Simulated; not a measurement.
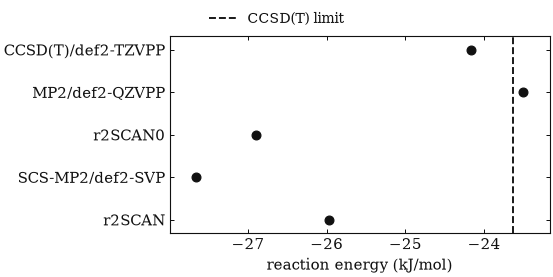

Electronic reaction energy of CH₅FGeSe ([CH3][GeH]([F])[SeH]) + HBr (Br) → CH₄BrFGe ([CH3][GeH]([F])[Br]) + H₂Se ([SeH2]) (SMILES in brackets) at several levels (functionals in def2-TZVPP unless a basis is named), isolated molecules at PBE0-D4 triple-zeta geometries, minima by their frequencies, no zero-point or thermal terms. The line is frozen-core CCSD(T) at the basis limit (MP2 extrapolated from triple and quadruple zeta, plus CCSD(T) less MP2 in a smaller set). The distance of CCSD(T)/def2-TZVPP, MP2/def2-QZVPP and SCS-MP2/def2-SVP to the limit includes basis error.

What do zero-point energy and temperature add?

Answer. Zero-point change 0.9 kJ/mol; at 298.15 K and 1 bar the CCSD(T) limit plus thermal terms gives an enthalpy of reaction of −23.6 and a free energy of −25.5 kJ/mol (harmonic PBE0-D4 modes, ideal gas).

Give the values.

Answer.
| level | kJ/mol | less CCSD(T) limit |
| --- | --- | --- |
| CCSD(T)/def2-TZVPP | −24.2 | −0.5 |
| MP2/def2-QZVPP | −23.5 | 0.1 |
| r2SCAN0 | −26.9 | −3.3 |
| SCS-MP2/def2-SVP | −27.7 | −4.0 |
| r2SCAN | −26.0 | −2.3 |
| CCSD(T) limit | −23.6 | 0.0 |

Known limits of this run: no scalar relativity up to krypton; outer-core shells are correlated without core-valence functions, which makes the correlated values less sure.
